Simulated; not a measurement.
**Atomic calculation for C⁺**

- system: the C⁺ ion in the configuration [He] 2s2 2p1 (2p1/2: 1).
- method: Dirac Kohn-Sham, relativistic LDA (MacDonald-Vosko exchange, VWN5 correlation), spin-unpolarised, spherical densities, finite nucleus (the in-house radial solver)

### Input file
```
Z 6
configuration [He] 2s2 2p1 3s0 3p0
relativity Dirac
functional lda_x_rel,vwn5
spin unpolarised
j_filling energy
nucleus finite rms 2.4702 fm
c 137.035999084
```

Energies in input and log are in hartree, lengths in bohr (the nuclear radius in fm).

Hardware: 1 CPU thread, shared host.

### Output
```
1s1/2   1   2.0000         -10.49782729
2s1/2   1   2.0000          -0.94071675
2p1/2   1   1.0000          -0.62952110
2p3/2   1   0.0000          -0.62908512
3s1/2   1   0.0000          -0.18024757
3p1/2   1   0.0000          -0.12438280
3p3/2   1   0.0000          -0.12433097
Etot -37.030648515489204
Ekin 36.838833258478644
Encl -84.38506953389125
Eh 14.915714536287958
Exc -4.40012677636455
err 1.315821175964747e-10
it 13
```

### Orbitals

| orbital | occupation | energy (eV) | ⟨r⟩ (bohr) | outer maximum (bohr) |
| --- | --- | --- | --- | --- |
| 1s | 2 | −285.660 | 0.2726 | 0.175 |
| 2s | 2 | −25.598 | 1.471 | 1.18 |
| 2p1/2 | 1 | −17.130 | 1.499 | 1.10 |
| 2p3/2 | 0 | −17.118 | 1.500 | 1.10 |
| 3s | 0 | −4.905 | 4.709 | 4.09 |
| 3p1/2 | 0 | −3.385 | 5.603 | 4.77 |
| 3p3/2 | 0 | −3.383 | 5.605 | 4.78 |

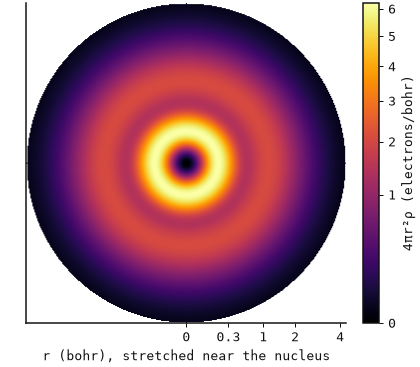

The radial density 4πr²ρ as a disc about the nucleus, with the radius drawn as r to the power 0.5. There are 2 maxima, at r = 0.174 and 1.15 bohr, parted by a minimum at 0.634 bohr, inside which lie 2.1 electrons.

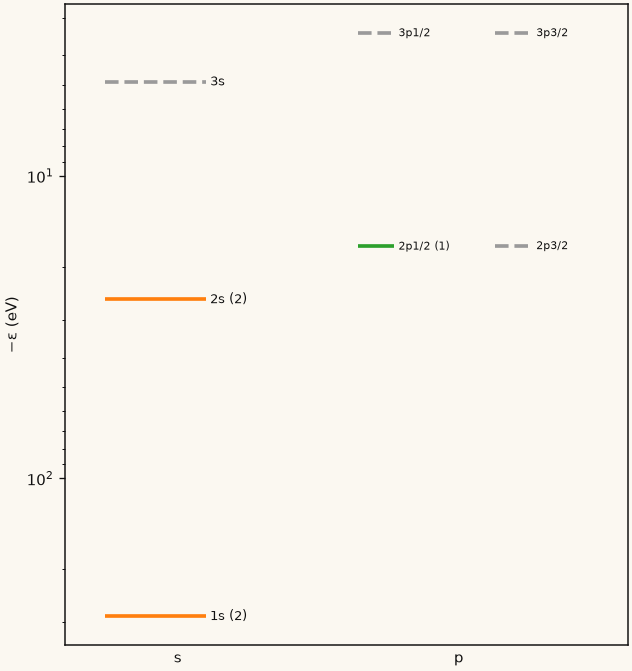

The occupied levels and a few empty ones, on a logarithmic scale of binding energy, are drawn (occupations in brackets, the lower j at the left of each column, empty levels dashed). The highest occupied level is 2p1/2 at −17.1 eV. From the top down the occupied levels run 2p1/2 (−17.1 eV), 2s (−25.6 eV), 1s (−285.7 eV). The lowest empty level drawn is 2p3/2 at −17.1 eV. Spin-orbit splittings: 3p 0.00141 eV, 2p 0.0119 eV.

### Results in brief

```tsv
quantity	value
outcome	converged
total energy	−37.030649 hartree
kinetic energy	36.838833 hartree
electron–nucleus energy	−84.385070 hartree
Hartree energy	14.915715 hartree
exchange–correlation energy	−4.400127 hartree
radius at density 0.001 e/bohr³	3.18 bohr
SCF iterations	13
```

Run time: the run behind this took 0.06 s on one thread (processor not recorded).
